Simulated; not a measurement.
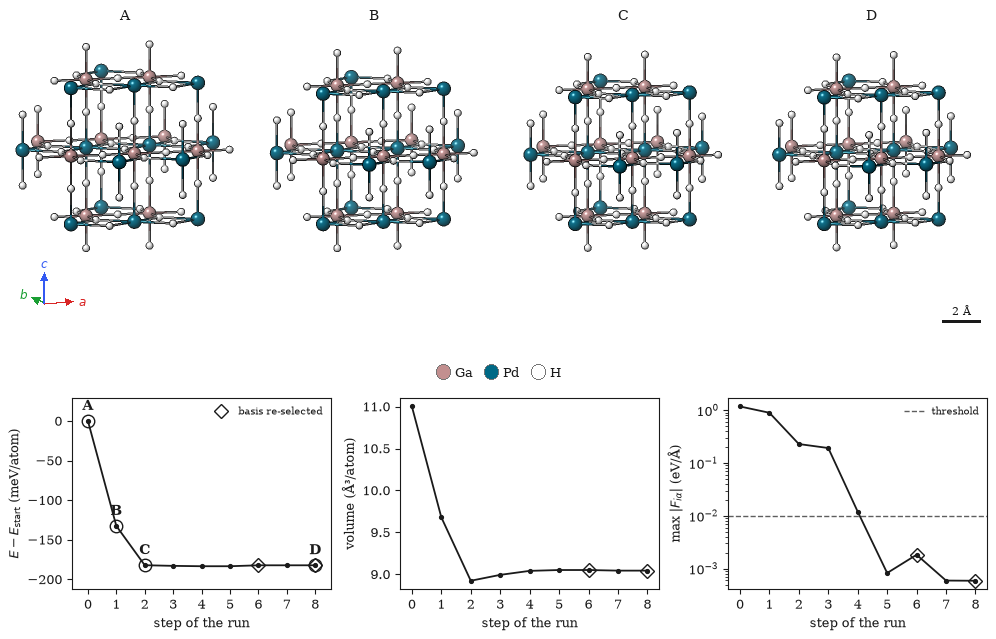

Frames of a relaxation of a crystal of GaH$_{5}$Pd (built on the AlCrF5-71 type type), marked on the history of the run. The picture is a ball-and-stick view of the atoms within 5.8 Å of the atom that moves most (axes of the conventional cell (2 times the calculation's cell)), seen slightly off an axis. Lengths and directions refer to the drawn axes.

These are results of DFT, PBEsol, plane waves, PAW, not measurements.

Input file:
```yaml
crystal:
  lattice:
    - [-1.75454148, 3.01817614, 3.63554713]
    - [1.75454148, -3.01817614, 3.63554713]
    - [1.75454148, 3.01817614, -3.63554713]
  atoms:
    - { symbol: Ga, position: [0.5, 0.5, 0.0] }
    - { symbol: Pd, position: [0.0, 0.0, 0.0] }
    - { symbol: H, position: [0.79179722, 0.5, 0.29179722] }
    - { symbol: H, position: [0.20820278, 0.5, 0.70820278] }
    - { symbol: H, position: [0.26059961, 0.26059961, 0.0] }
    - { symbol: H, position: [0.73940039, 0.73940039, 0.0] }
    - { symbol: H, position: [0.5, 0.0, 0.5] }
kpoints:
  mp_grid: { grid: [8, 8, 8] }
hamiltonian:
  xc: pbesol
scf:
  occupations: { method: fermi_dirac, width: 0.03 }
relax:
  f_tol: 0.01
  cell: {}
  max_steps: 120
```

Launched with:
```bash
dft run input.yaml --threads 4 --pin off --max-ram 4608MiB --backend cpu --events-out ev --progress --plain --runs-dir out
```

### What happens along the run?

The largest moves relative to the cell, 0.29 Å, are those of H3 and H4. H3 goes along +b. Ga and Pd stay in place. The drawn cell changes as follows: a 3.509 → 3.161 Å (−9.9 %), b 6.036 → 5.925 Å (−1.8 %), c 7.271 → 6.759 Å (−7.0 %); the volume changes by −17.8 %. Near-neighbour distances that change, for instance: Pd2–H3 2.158 → 1.843 Å, Ga1–H3 1.761 → 2.015 Å, Pd2–H5 1.895 → 1.685 Å, Ga1–H7 1.755 → 1.581 Å. Bond angles that change, for instance: H3–Pd2–H3 108.8° → 118.1°, H3–Pd2–H4 71.2° → 61.9°, Pd2–H3–Pd2 108.8° → 118.1°. The space group stays Immm (No. 71). After 6 accepted moves (8 points after the start) the energy has fallen by 182 meV per atom. Largest force component: 1.2 eV/Å at the start, 0.00059 eV/Å at the end. Pressure: −10.96 GPa at the start and 0.00 GPa at the end. At 2 points the geometry stayed and the basis and grid were re-selected for the new cell (energy shift of 1.2 meV per atom at most each time). Cost: 21 s on 4 threads of Arm Neoverse V1, with other jobs on the host, peak memory 0.5 GiB. Energy changes below include the shifts from bases selected anew. From step 0 to 1: H atoms move most (0.12 Å), volume −12.0 %, energy −133 meV per atom. From step 1 to 2: H atoms move most (0.15 Å), volume −7.8 %, energy −49.5 meV per atom. From step 2 to 8: H atoms move most (0.02 Å), volume +1.4 %, energy −0.1 meV per atom.

| step | E − E(0), meV/atom | largest force component, eV/Å | pressure, GPa | volume, Å³/atom | note |
| --- | --- | --- | --- | --- | --- |
| 0 | 0.00 | 1.1813 | -10.96 | 11.001 |  |
| 1 | -132.60 | 0.8974 | -6.53 | 9.679 |  |
| 2 | -182.14 | 0.2294 | 0.79 | 8.923 |  |
| 3 | -182.96 | 0.1927 | 0.41 | 8.993 |  |
| 4 | -183.43 | 0.0120 | 0.06 | 9.041 |  |
| 5 | -183.42 | 0.0008 | 0.01 | 9.051 |  |
| 6 | -182.24 | 0.0018 | -0.07 | 9.051 | same geometry, new basis |
| 7 | -182.25 | 0.0006 | 0.00 | 9.044 |  |
| 8 | -182.24 | 0.0006 | 0.00 | 9.044 | same geometry, new basis |
